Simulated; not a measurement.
# Run report: KPd₂Au₃, single-point calculation (part 1 of 2)

- system: KPd₂Au₃ (12 atoms in the cell)
- method: DFT with LDA, PAW plane waves, no spin polarisation

The structure is a generated one, with these elements put on the sites of a known structure type; it need not be a known phase. Figures and captions count atoms from 1; the log counts them from 0 in places.

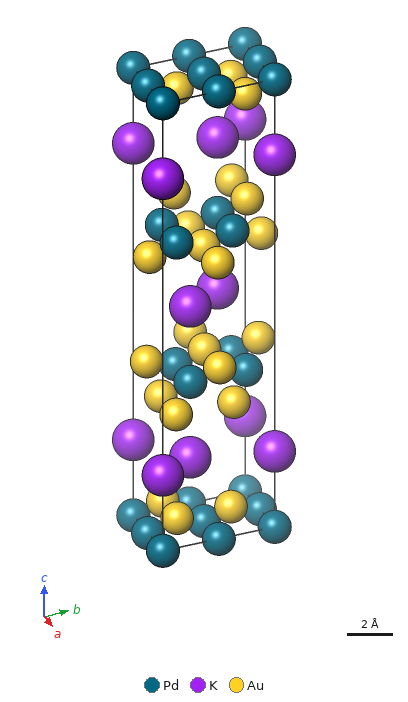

The input geometry (spheres-only view of the cell 3 times as large as that of the calculation, set on its symmetry axes, seen slightly off an axis).

The input:
```yaml
crystal:
  lattice:
    - [3.356738, 5.814039, 0.0]
    - [-3.356738, 5.814039, 0.0]
    - [-3.356738, 1.938009, 6.919093]
  atoms:
    - { symbol: Pd, position: [0.0, 0.5, 0.0] }
    - { symbol: Pd, position: [0.5, 0.0, 0.0] }
    - { symbol: Pd, position: [0.5, 0.5, 0.0] }
    - { symbol: Pd, position: [0.0, 0.0, 0.0] }
    - { symbol: K, position: [0.1686, 0.6628, 0.5058] }
    - { symbol: K, position: [0.8314, 0.3372, 0.4942] }
    - { symbol: Au, position: [0.1224, 0.7552, 0.8497] }
    - { symbol: Au, position: [0.1224, 0.2727, 0.8497] }
    - { symbol: Au, position: [0.6049, 0.2727, 0.8497] }
    - { symbol: Au, position: [0.8776, 0.2448, 0.1503] }
    - { symbol: Au, position: [0.3951, 0.7273, 0.1503] }
    - { symbol: Au, position: [0.8776, 0.7273, 0.1503] }
  symmetry: { tolerance: 0.0003 }
kpoints:
  mp_grid: { grid: [7, 7, 7], shift: [0, 0, 0] }
magnetization:
  spin_polarized: false
scf:
  occupations: { method: fermi_dirac }
  lower_state_search: "off"
  max_iter: 200
hamiltonian:
  pseudopotentials: { kind: paw }
  xc: lda
basis:
  ecutwfc: 420
  fft_grid_basis: typed
output:
  forces: true
  stress: true
  eigenvalues: true
  bader: true
  populations: true
  elf: true
  write_potential: true
  volumetric_format: npy
  dos:
    e_range: [-12, 8]
    de: 0.05
    projected: { site_lists: { Au: [Au], K: [K], Pd: [Pd] } }
  write_density: true
checkpoint:
  read: saved_state
```

Run on 1 thread of AMD EPYC (Zen 5), 64 GiB of memory available, shared host.

Launch command:
```bash
dft run input.yaml --threads 1 --pin off --max-ram 2560MiB --backend cpu --events-out ev --progress --plain --runs-dir out
```

Log:
```
Warning: crystal.lattice misses the space group found at crystal.symmetry.tolerance 3.0e-4 in a digit that the deck types, which is why this is a warning: making the lattice exact moves one of its numbers by a whole unit of that number's last typed decimal, or more. The operation that it misses by the most changes a squared length by the fraction 1.13e-6. The run uses the lattice that is a stretch of the typed one, with no rotation, onto the one that keeps every operation to a double's rounding (on a very oblique basis the stretch itself rounds by more); the deck's lattice vector that moved farthest moved by 2.42e-6 Å. To run the lattice as typed, set crystal.symmetry.tolerance under 1.13e-6, the least fraction by which an operation that the lattice misses changes a squared length (the same key also sets how far an atom may lie from its image, so lowering it can lose operations that the atoms keep only within it), or set crystal.symmetry.detect: false (a key that needs symmetry detection or time reversal refuses this as the deck is read). crystal.lattice made exact, in Å and degrees: [[3.3567374908645298, 5.814039881848394, 1.6805787469688382e-6], [-3.3567374908645298, 5.814039881848394, 1.6805787471827822e-6], [-3.35673749086453, 1.9380112939493126, 6.919093560193783]]. Pasted over the deck's crystal.lattice, beside positions in fractional coordinates, it runs the same cell (given as lengths and angles, that cell in the form's own orientation, a rigid turn of the misfit's size from the one run here, for which a checkpoint.post_process_only pass over this run's state can be refused: where this run relaxes nothing, give such a pass this deck's own crystal.lattice, as typed; behind a relaxation, as crystal.lattice, the state's own cell, identity.cell in its checkpoint.json), and a matrix so pasted ends this notice, except on a very skew basis of the lattice, where the rounding of the pasted numbers themselves can read as a misfit: the cell is then moved again, and that move is told again. The lattice as run is in this notice's lattice.as_run_ang field (Run.prep()["deck_notices"] in Python, the deck_notice line of an events file, deck_notices of dft run --dry-run=json, or deck_notices in record.json in the deck's checkpoint.write directory).
Engine: dft, x86_64-unknown-linux-gnu
Pseudopotentials: kind: paw
Pseudopotential: Pd, paw, valence charge 18, recommended cutoff 420 eV (normal), Pd.paw
Pseudopotential: K, paw, valence charge 9, recommended cutoff 420 eV (normal), K.paw
Pseudopotential: Au, paw, valence charge 19, recommended cutoff 420 eV (normal), Au.paw
Functional definition: SPW92
  exchange = slater_x
  correlation = pw_c
Crystal: 12 atoms, lattice volume = 270.069 Å³
Basis set: ecut = 420 eV, 5285 PW (Γ)
Bands: 123, of which v1, the nominal top of the filled ones, is band 102 counted from 1 (101 counted from 0)
Symmetry: 12 space group operations
Space group: R-3m (ITA 166), of the structure as read, at distance tolerance 1.9e-3 Å
k-points: 44 of 343
Non-local potential: Pd, projectors of the file, l = 0: 2, l = 1: 2, l = 2: 2, l = 3: 1
Non-local potential: K, projectors of the file, l = 0: 3, l = 1: 2, l = 2: 2
Non-local potential: Au, projectors of the file, l = 0: 3, l = 1: 2, l = 2: 2, l = 3: 1
PAW form: soft (Blöchl's): semilocal exchange-correlation on the pseudo side does not see the compensation charge
PAW frozen core: Pd, regenerated for the run's functional, and the local potential with it (the file was generated under x = pbe(κ = 0.804, μ = 0.2195149727645171), c = pbe(β = 0.06672455060314922))
PAW frozen core: K, regenerated for the run's functional, and the local potential with it (the file was generated under x = pbe(κ = 0.804, μ = 0.2195149727645171), c = pbe(β = 0.06672455060314922))
PAW frozen core: Au, regenerated for the run's functional, and the local potential with it (the file was generated under x = pbe(κ = 0.804, μ = 0.2195149727645171), c = pbe(β = 0.06672455060314922))
PAW one-centre angular grid: Pd, 590 points (default); XC on 64 Gauss nodes
PAW one-centre angular grid: K, 110 points (default); XC on 64 Gauss nodes
PAW one-centre angular grid: Au, 590 points (default); XC on 64 Gauss nodes
Initial density: read from a saved state, or passed on in memory by an earlier SCF of this step, an earlier step, the calling program or the single point that the run made first
Initial wavefunctions: pseudopotential atomic-orbital guess
Functional: x = slater, c = lda
iter 1 solved again at ethr=1.34e-5 eV; its pass at ethr=3.10e-3 eV (dr2=2.74e-2 eV) is discarded
SCF iter   1: F=—  HF=-107534.249577 eV  |F-HF|=—  |Δ(HF+E_count)|=         —  Δρ=2.81e-3  dr2=2.59e-2  ethr=1.34e-5  ⟨swp⟩=2.6  Hψ=30669  notcnv=0
preconditioner: auto → LDOS  [metal: Δε(μ)=0.055 eV  Ē_g=9.882 eV  σ=0.100 eV  W_gap=0.13  n_scr=70 (ndim 8)  ℏωp=24.8 eV  f_vac=0.239  D(μ)=8.26/eV (n_scr^D=58)  β→1.0]
SCF iter   2: F=—  HF=-107534.253820 eV  |F-HF|=—  |Δ(HF+E_count)|=   4.24e-3  Δρ=1.74e-3  dr2=1.72e-2  ethr=1.27e-5  ⟨swp⟩=2.1  Hψ=7811  notcnv=0
SCF iter   3: F=—  HF=-107534.249443 eV  |F-HF|=—  |Δ(HF+E_count)|=   4.38e-3  Δρ=5.46e-4  dr2=1.07e-3  ethr=8.42e-6  ⟨swp⟩=2.0  Hψ=7789  notcnv=0
SCF iter   4: F=—  HF=-107534.249378 eV  |F-HF|=—  |Δ(HF+E_count)|=   6.46e-5  Δρ=2.93e-4  dr2=2.87e-4  ethr=5.26e-7  ⟨swp⟩=1.5  Hψ=5436  notcnv=0
SCF iter   5: F=—  HF=-107534.249340 eV  |F-HF|=—  |Δ(HF+E_count)|=   3.84e-5  Δρ=1.07e-4  dr2=5.77e-5  ethr=1.41e-7  ⟨swp⟩=2.0  Hψ=7797  notcnv=0
SCF iter   6: F=—  HF=-107534.249537 eV  |F-HF|=—  |Δ(HF+E_count)|=   1.97e-4  Δρ=4.90e-5  dr2=5.72e-6  ethr=2.83e-8  ⟨swp⟩=2.1  Hψ=7896  notcnv=0
SCF iter   7: F=—  HF=-107534.249536 eV  |F-HF|=—  |Δ(HF+E_count)|=   5.31e-7  Δρ=9.66e-6  dr2=2.53e-7  ethr=2.80e-9  ⟨swp⟩=2.0  Hψ=8693  notcnv=0
SCF iter   8: F=-107534.249536 eV  HF=-107534.249536 eV  |F-HF|=5.89e-9  |Δ(HF+E_count)|=   2.47e-9  Δρ=3.86e-6  dr2=2.71e-8  ethr=4.90e-11  ⟨swp⟩=11.0  Hψ=38286  notcnv=0
SCF 1 converged in 8 iterations: F = -107534.249536 eV  dr2 = 2.71e-8
  greatest PAW one-centre occupation: 1.002 electrons in one spin orbital (limit 2), on the Au atom at site 10 (counted from 0), in its partial waves of l = 0
```

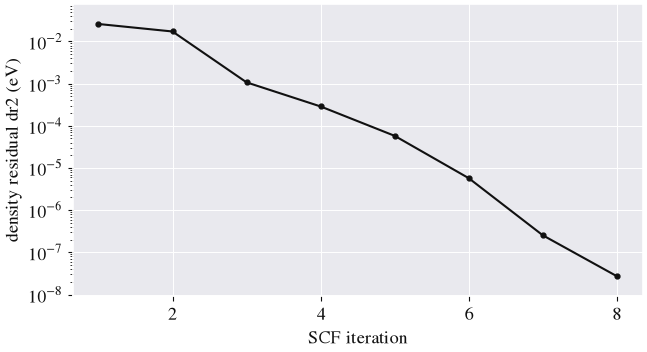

Convergence of the self-consistent field: density residual dr2 against the SCF iteration. The residual falls at every step.

```
SCF converged after 8 iterations
Free energy (F): -107534.249536 eV
Harris-Foulkes:  -107534.249536 eV  (|F-HF|=5.89e-9)
Internal energy: -107533.986668 eV  (E = F + TS)
E sigma→0 (E₀):  -107534.118102 eV
Entropy (-TS):   -0.262869 eV (-21.906 meV/atom)
Fermi energy:    12.688254 eV
--- Per-component energies (eV) ---
  E_band       = -3443.158083
  E_kinetic    = 6325.635932
  E_local      = -43443.507101  (includes V_loc(G=0)·N_el)
  E_nonlocal   = 1423.290102
  E_hartree    = 19374.221583
  E_xc         = -2332.640596
  E_vxc        = -2869.060506  (∫ρ·V_xc dr)
  E_paw        = -72540.549443  (= ΣΔE_a)
  E_vpaw       = -3627.996404  (= ΣTr[D̂ρ^β])
  E_aug_tail   = 0.008722  (compensation charges beyond the density's cutoff)
  E_ewald      = -16346.820108
  E_core_change = 6.374241  (= ΣΔE_core)
  E_smearing   = -0.262869  (= −TS)
  E_closure    = -0.000000  (closes the sum)
  Σ components = -107534.249536   (vs F -107534.249536, Δ=0.00e0)
--- Forces (eV/Å), atoms counted from 1 ---
  atom   1  Pd     0.00000000    -0.00000000     0.00000000
  atom   2  Pd     0.00000000     0.00000000     0.00000000
  atom   3  Pd     0.00000000     0.00000000     0.00000000
  atom   4  Pd    -0.00000000    -0.00000000     0.00000000
  atom   5  K      0.00000000     0.00000012    -0.40573152
  atom   6  K     -0.00000000    -0.00000012     0.40573152
  atom   7  Au    -1.33305374     0.76964192   -10.32813927
  atom   8  Au    -0.00000000    -1.53927489   -10.32813994
  atom   9  Au     1.33305374     0.76964192   -10.32813927
  atom  10  Au     1.33305374    -0.76964192    10.32813927
  atom  11  Au    -1.33305374    -0.76964192    10.32813927
  atom  12  Au    -0.00000000     1.53927489    10.32813994
  max |Σ_I F_I| component: 3.55e-15 eV/Å
--- Stress (GPa, compression-positive) ---
       69.994845       0.000000       0.000000
        0.000000      69.994845       0.000008
        0.000000       0.000008      43.986011
  P = ⅓ Tr σ = 61.3252 GPa (613.252 kbar)
--- Band table (eV; the first three rows and the last of 44) ---
```

Cost: the run behind this (12 atoms in its input) needed 2.4 min of wall time on one thread of AMD EPYC 9R45 (Zen 5). The machine was shared, and the program was a development build.
